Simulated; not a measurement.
**Run report: CH₆B₂, molecular dynamics (part 2 of 2)**

Continued. System: CH₆B₂, SMILES BBC. Method: RKS PBE0-D4/def2-SVP.

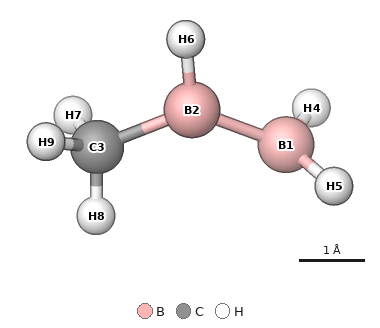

*The geometry at step 27 of the log (ball-and-stick view, seen at a tilt; atoms are numbered from 1 in the order of the input).*

Trajectory as extended XYZ, continued:
```
9
Properties=species:S:1:pos:R:3:forces:R:3 step=13 time_fs=13.0 energy=-2480.36202 temperature=334.6
B    -0.5928    0.8879   -1.2312   -0.6022  -1.6127   1.3726
B    -0.2280    0.4004    0.3459    0.6667   0.5435  -1.8805
C     0.5913   -0.8680    0.7520   -0.6514  -0.1902  -3.1320
H    -1.6095    0.4053   -1.6611   -0.4657  -0.0467  -0.0538
H    -0.0696    1.5268   -2.0368    0.9333   1.0305  -0.7458
H    -0.5839    1.2353    1.1088   -0.3915   0.1957   0.9711
H    -0.1071   -1.5725    1.1595   -0.8150  -0.9473   0.3018
H     1.1602   -1.3560   -0.1077   -0.6288   0.4663   1.0749
H     1.2060   -0.6429    1.5492    1.9547   0.5611   2.0916
9
Properties=species:S:1:pos:R:3:forces:R:3 step=15 time_fs=15.0 energy=-2480.58288 temperature=483.6
B    -0.5925    0.8878   -1.2398   -0.1406  -0.6595   0.4566
B    -0.2175    0.4118    0.3415    0.5409   0.3603  -1.3436
C     0.5825   -0.8762    0.7522    0.0170   0.0893  -0.3427
H    -1.6651    0.3853   -1.5923    0.2571   0.3489  -0.1472
H     0.0180    1.5907   -2.0379   -0.2273  -0.1768   0.3124
H    -0.5973    1.2110    1.1494   -0.2762   0.0692   0.6081
H    -0.1305   -1.5992    1.1716   -0.3048  -0.2792  -0.1641
H     1.1427   -1.3499   -0.0952   -0.2673   0.1756   0.7506
H     1.2088   -0.6757    1.6326    0.4011   0.0721  -0.1301
9
Properties=species:S:1:pos:R:3:forces:R:3 step=16 time_fs=16.0 energy=-2480.53788 temperature=426.8
B    -0.5926    0.8869   -1.2436    0.0395  -0.2311   0.1947
B    -0.2120    0.4185    0.3372    0.3730   0.3818  -0.8266
C     0.5777   -0.8800    0.7519   -0.0944   0.2568   1.4577
H    -1.6909    0.3811   -1.5598    0.5509   0.4855  -0.2126
H     0.0572    1.6217   -2.0370   -0.6921  -0.6449   0.6422
H    -0.6103    1.2012    1.1795   -0.1222  -0.1438   0.2117
H    -0.1491   -1.6186    1.1774    0.1147   0.2152  -0.4299
H     1.1289   -1.3403   -0.0751    0.1765  -0.2010   0.1570
H     1.2199   -0.6876    1.6776   -0.3460  -0.1186  -1.1944
9
Properties=species:S:1:pos:R:3:forces:R:3 step=18 time_fs=18.0 energy=-2480.32415 temperature=239.4
B    -0.5926    0.8847   -1.2504    0.2751   0.3374   0.2534
B    -0.2012    0.4326    0.3273    0.0447   0.2858   0.1623
C     0.5675   -0.8862    0.7562   -0.8455   0.5646   3.4422
H    -1.7223    0.3921   -1.5019    0.7607   0.5363  -0.3997
H     0.1060    1.6606   -2.0140   -1.1261  -1.0630   0.7489
H    -0.6354    1.1802    1.2385    0.1802  -0.4457  -0.5339
H    -0.1806   -1.6515    1.1743    0.5917   0.8439  -0.6941
H     1.1090   -1.3286   -0.0328    1.0257  -0.8972  -1.0428
H     1.2240   -0.7180    1.7255   -0.9066  -0.1621  -1.9363
9
Properties=species:S:1:pos:R:3:forces:R:3 step=20 time_fs=20.0 energy=-2480.43593 temperature=320.8
B    -0.5936    0.8837   -1.2546    0.3593   0.4720   0.8536
B    -0.1905    0.4463    0.3179   -0.1729  -0.1096   0.7699
C     0.5555   -0.8913    0.7721   -0.4815   0.2404   1.4617
H    -1.7286    0.4258   -1.4576    0.5251   0.3582  -0.5921
H     0.1105    1.6597   -1.9613   -0.9462  -0.8326   0.2817
H    -0.6560    1.1462    1.2767    0.3542  -0.4147  -0.9088
H    -0.1953   -1.6554    1.1461    0.3360   0.6738  -0.4896
H     1.1222   -1.3467   -0.0261    0.4703  -0.4491  -0.3592
H     1.1990   -0.7528    1.7009   -0.4442   0.0616  -1.0170
9
Properties=species:S:1:pos:R:3:forces:R:3 step=22 time_fs=22.0 energy=-2480.43351 temperature=303.1
B    -0.5926    0.8823   -1.2551    0.2163   0.1687   1.7746
B    -0.1807    0.4590    0.3114   -0.1928  -0.7809   0.8314
C     0.5431   -0.8949    0.7931   -0.2396   0.0144  -2.6131
H    -1.7169    0.4749   -1.4366   -0.0322   0.0402  -0.7375
H     0.0843    1.6361   -1.8970   -0.2065  -0.0363  -0.5926
H    -0.6663    1.0994    1.2792    0.3119  -0.0523  -0.7547
H    -0.2010   -1.6400    1.0989   -0.4143  -0.0473  -0.0060
H     1.1503   -1.3769   -0.0294   -0.4565   0.2924   0.6943
H     1.1657   -0.7787    1.6379    1.0138   0.4010   1.4036
9
Properties=species:S:1:pos:R:3:forces:R:3 step=24 time_fs=24.0 energy=-2480.29275 temperature=191.6
B    -0.5904    0.8796   -1.2496   -0.1404  -0.3120   2.4686
B    -0.1732    0.4691    0.3075    0.0450  -1.6122   0.4051
C     0.5297   -0.8976    0.8073    0.6004   0.4193  -3.7546
H    -1.7075    0.5302   -1.4416   -0.5159  -0.2344  -0.7754
H     0.0509    1.6143   -1.8526    0.6671   0.8815  -1.4173
H    -0.6643    1.0507    1.2507    0.0012   0.5656  -0.0700
H    -0.2135   -1.6287    1.0515   -1.0164  -0.6372   0.3960
H     1.1629   -1.3930   -0.0107   -0.7426   0.5228   0.8307
H     1.1732   -0.7965    1.6248    1.1016   0.4066   1.9170
9
Properties=species:S:1:pos:R:3:forces:R:3 step=25 time_fs=25.0 energy=-2480.33787 temperature=221.6
B    -0.5889    0.8772   -1.2440   -0.2058  -0.2480   2.3327
B    -0.1694    0.4723    0.3061    0.2111  -1.9924   0.1146
C     0.5240   -0.8981    0.8094    1.1608   0.5179  -2.5197
H    -1.7089    0.5545   -1.4552   -0.5399  -0.2917  -0.7248
H     0.0417    1.6146   -1.8491    0.7633   0.9474  -1.4513
H    -0.6593    1.0324    1.2329   -0.2108   0.8873   0.3607
H    -0.2301   -1.6324    1.0366   -0.8362  -0.4603   0.4199
H     1.1595   -1.3915    0.0121   -0.5636   0.3792   0.4894
H     1.1930   -0.8002    1.6464    0.2211   0.2607   0.9786
9
Properties=species:S:1:pos:R:3:forces:R:3 step=27 time_fs=27.0 energy=-2480.39592 temperature=277.5
B    -0.5860    0.8720   -1.2261   -0.1357   0.6418   0.8814
B    -0.1611    0.4726    0.3030    0.3279  -2.3456   0.0193
C     0.5167   -0.8973    0.8086    0.8467   0.3797   0.5735
H    -1.7249    0.5956   -1.5051   -0.0593  -0.2563  -0.4362
H     0.0436    1.6406   -1.8784    0.1903   0.1460  -0.6361
H    -0.6563    1.0230    1.2069   -0.3977   1.1752   0.7709
H    -0.2813   -1.6530    1.0214    0.2147   0.5376   0.2385
H     1.1440   -1.3807    0.0702    0.2939  -0.2859  -0.6904
H     1.2248   -0.7962    1.7073   -1.2809   0.0076  -0.7209
9
Properties=species:S:1:pos:R:3:forces:R:3 step=29 time_fs=29.0 energy=-2480.37736 temperature=265.4
B    -0.5843    0.8702   -1.2039   -0.2791   1.4809  -1.0170
B    -0.1527    0.4638    0.3003   -0.0602  -1.8441   0.8432
C     0.5112   -0.8959    0.8095    0.2286   0.1902   1.7914
H    -1.7433    0.6252   -1.5758    0.6541  -0.1548   0.0354
H     0.0562    1.6721   -1.9310   -0.4340  -0.7380   0.4055
H    -0.6668    1.0615    1.2033   -0.0307   0.7325   0.2005
H    -0.3206   -1.6560    1.0192    0.7702   1.0003   0.0797
H     1.1419   -1.3811    0.1037    0.6965  -0.6204  -1.1925
H     1.2083   -0.7962    1.7431   -1.5454  -0.0466  -1.1461
9
Properties=species:S:1:pos:R:3:forces:R:3 step=31 time_fs=31.0 energy=-2480.48446 temperature=365.7
B    -0.5831    0.8753   -1.1859   -0.4419   1.6017  -2.1174
B    -0.1436    0.4491    0.3016   -0.5971  -0.8171   1.5307
C     0.5064   -0.8956    0.8147    0.5761  -0.1315   0.4294
H    -1.7379    0.6410   -1.6419    0.9350  -0.1018   0.4349
H     0.0556    1.6748   -1.9729   -0.5699  -0.9689   0.9390
H    -0.6720    1.1359    1.2084    0.4684  -0.0364  -0.5617
H    -0.3303   -1.6197    1.0218    0.3900   0.5312   0.0411
H     1.1651   -1.3981    0.0983   -0.0312  -0.1000  -0.3389
H     1.1333   -0.7959    1.7426   -0.7294   0.0230  -0.3571
9
Properties=species:S:1:pos:R:3:forces:R:3 step=33 time_fs=33.0 energy=-2480.48427 temperature=378.5
B    -0.5823    0.8866   -1.1753   -0.3848   1.0910  -2.1237
B    -0.1355    0.4327    0.3087   -0.9609   0.2306   1.3778
C     0.5053   -0.8963    0.8195    0.8980  -0.0196  -1.8199
H    -1.7003    0.6497   -1.6955    0.6602  -0.1223   0.6165
H     0.0384    1.6447   -1.9830   -0.2763  -0.6201   0.8992
H    -0.6597    1.2153    1.1971    0.7092  -0.6367  -0.8514
H    -0.3245   -1.5632    1.0262   -0.6372  -0.4696   0.0652
H     1.1891   -1.4129    0.0821   -0.6864   0.3737   0.5403
H     1.0314   -0.7924    1.7362    0.6782   0.1731   1.2959
9
Properties=species:S:1:pos:R:3:forces:R:3 step=35 time_fs=35.0 energy=-2480.49149 temperature=409.7
B    -0.5833    0.9029   -1.1711   -0.0644   0.0298  -1.0141
B    -0.1296    0.4161    0.3202   -1.1054   1.0737   0.4292
C     0.5077   -0.8969    0.8190    0.8585   0.0917  -1.3930
H    -1.6375    0.6559   -1.7273   -0.1959  -0.2339   0.4607
H     0.0163    1.5913   -1.9646    0.4166   0.2391   0.2629
H    -0.6221    1.2763    1.1479    0.6285  -0.8401  -0.5501
H    -0.3379   -1.5268    1.0353   -0.9401  -0.7786  -0.0720
H     1.1885   -1.4172    0.0893   -0.5776   0.3091   0.6311
H     0.9520   -0.7843    1.7755    0.9798   0.1092   1.2454
9
Properties=species:S:1:pos:R:3:forces:R:3 step=36 time_fs=36.0 energy=-2480.49022 temperature=405.2
B    -0.5837    0.9119   -1.1709    0.1380  -0.5879  -0.1819
B    -0.1287    0.4087    0.3271   -1.0483   1.3298  -0.2158
C     0.5105   -0.8967    0.8181    0.4155   0.1137   0.0623
H    -1.6045    0.6561   -1.7340   -0.7501  -0.3103   0.2564
H     0.0109    1.5657   -1.9501    0.8426   0.7440  -0.1974
H    -0.5922    1.2961    1.1127    0.4724  -0.7497  -0.2130
H    -0.3565   -1.5180    1.0417   -0.5817  -0.5406  -0.2218
H     1.1771   -1.4142    0.1023   -0.2114   0.0396   0.3400
H     0.9263   -0.7784    1.8126    0.7230  -0.0387   0.3712
9
Properties=species:S:1:pos:R:3:forces:R:3 step=38 time_fs=38.0 energy=-2480.30518 temperature=280.7
B    -0.5841    0.9270   -1.1702    0.4174  -1.4392   0.9220
B    -0.1306    0.3971    0.3422   -0.6805   1.3254  -1.5073
C     0.5173   -0.8973    0.8183   -1.1628   0.1996   2.9916
H    -1.5625    0.6491   -1.7414   -1.4443  -0.3683  -0.0694
H     0.0201    1.5404   -1.9283    1.3335   1.3064  -0.7275
H    -0.5200    1.3161    1.0457    0.0433  -0.2059   0.6362
H    -0.4083   -1.5124    1.0483    0.5090   0.1665  -0.5137
H     1.1489   -1.4153    0.1307    0.6760  -0.6374  -0.4505
H     0.8907   -0.7696    1.8877    0.3083  -0.3470  -1.2813
9
Properties=species:S:1:pos:R:3:forces:R:3 step=40 time_fs=40.0 energy=-2480.25254 temperature=232.7
B    -0.5846    0.9375   -1.1674    0.6366  -1.3784   0.2764
B    -0.1354    0.3899    0.3531   -0.1674   0.9158  -2.3489
C     0.5194   -0.8995    0.8273   -1.6629  -0.0686   3.2852
H    -1.5677    0.6335   -1.7470   -1.0870  -0.1207   0.0328
H     0.0709    1.5590   -1.9290    0.7178   0.7674  -0.0929
H    -0.4473    1.3271    1.0012   -0.2978   0.4605   1.3273
H    -0.4495   -1.5009    1.0330    0.9935   0.4069  -0.5322
H     1.1385   -1.4421    0.1402    0.5886  -0.5266  -0.3013
H     0.8657   -0.7766    1.9208    0.2786  -0.4562  -1.6464
```

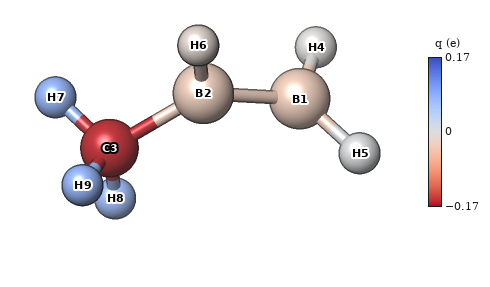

*Mulliken charges, as the colour of each atom (ball-and-stick view, seen at a tilt; atoms are numbered from 1 in the order of the input).*

By element: B −0.03, C −0.16 and H −0.01 to +0.08 e.

This output came from the following input.

The input:
```yaml
crystal:
  periodic: [false, false, false]
  atoms:
    - {symbol: B, position_ang: [-0.639480, 0.815160, -1.219410]}
    - {symbol: B, position_ang: [-0.265240, 0.414730, 0.308890]}
    - {symbol: C, position_ang: [0.632890, -0.821550, 0.727280]}
    - {symbol: H, position_ang: [-1.589800, 0.402260, -1.771490]}
    - {symbol: H, position_ang: [0.005340, 1.561130, -1.857170]}
    - {symbol: H, position_ang: [-0.674030, 1.042820, 1.220550]}
    - {symbol: H, position_ang: [0.011880, -1.542440, 1.259930]}
    - {symbol: H, position_ang: [1.107460, -1.346710, -0.098120]}
    - {symbol: H, position_ang: [1.410980, -0.525410, 1.429530]}
basis:
  gaussian: {orbitals: def2-SVP}
hamiltonian: {xc: pbe0, dispersion: d4}
md: {n_steps: 40, timestep: 1.0, temperature: 700, ensemble: nvt_langevin, seed: 627, friction: 0.002, initial_velocities: maxwell_boltzmann}
```

Launched with:
```bash
dft run in.yaml --threads 2 --pin off --events-out ev --progress --plain --max-ram 3481MiB
```

Summary:

- outcome: finished
- mean temperature over the second half: 305 K
- trajectory: 40 steps, 40 fs
- ensemble: nvt_langevin
- temperature in the input: 700 K
- time step: 1.0 fs
- potential energy (last step): −2480.2526 eV
- mean-field energy (last step): −2480.1641 eV
- dispersion energy (last step): −0.0885 eV
- SCF solution under orbital rotations (last step): stable
- largest force (length of the vector) (last step): 3.683 eV/Å
- dipole moment (last step): 0.93 D
- hardware: 2 threads of Arm Neoverse N1, 15 GiB of memory available, shared host
- wall time: 63 s (CPU time 2 min)
- peak memory: 0.12 GiB

Notes:

So short a trajectory is not equilibrated. The logged temperature at the start can lie below the typed one, since it is counted over all degrees of freedom. The mean temperature stays far from the 700 K of the thermostat over the second half: the run isn't equilibrated.
